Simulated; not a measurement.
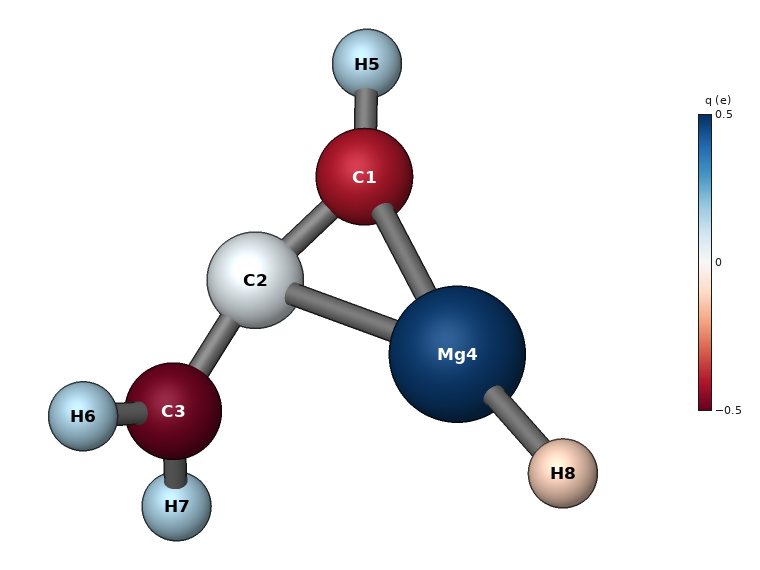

Atoms are coloured by their Mulliken charges. The computed structure is the end point of a PBE0-D4/def2-TZVP optimisation. No frequency run is at hand to confirm it as a minimum. Properties computed with RKS PBE0-D4/def2-TZVP.

Question: Which atom carries the highest charge (most positive or least negative)?

Answer: Mg4 (0.48 e).

Question: And the lowest?

Answer: C3 (−0.48 e).

List the Mulliken charges.

```tsv
atom	value (e)
C1	−0.40
C2	0.05
C3	−0.48
Mg4	0.48
H5	0.15
H6	0.16
H7	0.16
H8	−0.12
```

Mulliken values depend strongly on the basis set and can even reverse the polarity of a bond.

The PBE0-D4/def2-TZVP run behind this (8 atoms in its input) took 27 s (wall time) on 2 threads of AMD EPYC 9B14. The host was shared, so the time is rough. The program was a development build.
